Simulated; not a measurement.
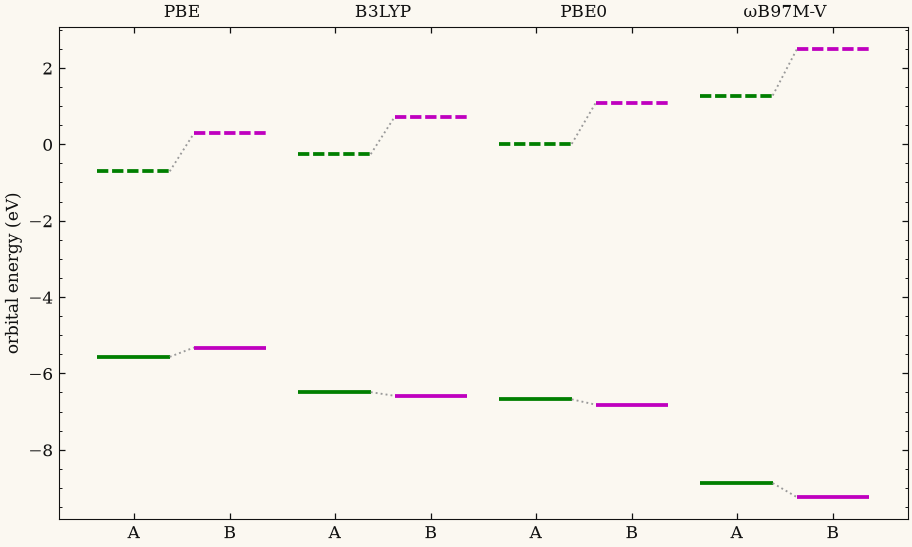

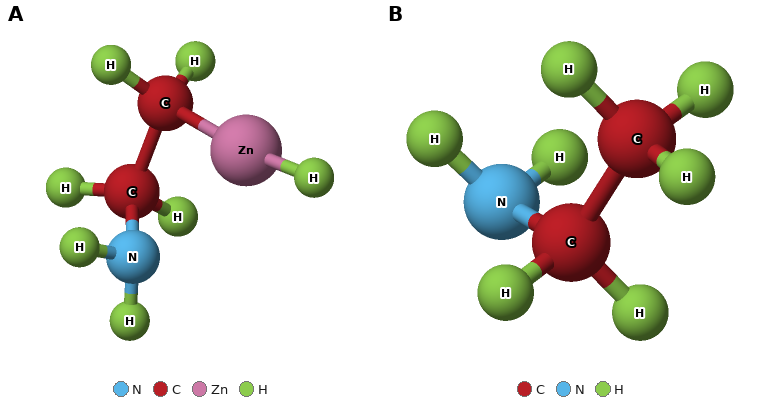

One change: A, C₂H₇NZn (SMILES NC[CH2][ZnH]), becomes B, C₂H₇N (SMILES CCN). ZnH on C is replaced by H. HOMO (solid) and LUMO (dashed) computed in def2-TZVPP at PBE0-D4/def2-TZVP geometries, both minima by their frequencies, gas phase. Empty levels above zero depend strongly on the basis.

What does the change do to HOMO and LUMO?

Answer. PBE: the HOMO rises by 0.24 eV, the LUMO rises by 0.99 eV, and the separation goes from 4.86 to 5.61 eV. B3LYP: the HOMO falls by 0.10 eV, the LUMO rises by 0.99 eV, and the separation goes from 6.23 to 7.32 eV. PBE0: the HOMO falls by 0.14 eV, the LUMO rises by 1.08 eV, and the separation goes from 6.69 to 7.91 eV. ωB97M-V: the HOMO falls by 0.37 eV, the LUMO rises by 1.21 eV, and the separation goes from 10.15 to 11.73 eV.

Do the functionals agree on the effect?

Answer. Not on every direction; the HOMO shift lies between −0.37 and 0.24 eV and the LUMO shift between 0.99 and 1.21 eV, while the separations themselves differ by up to 6.1 eV between functionals.

Note: one conformer of each flexible molecule.
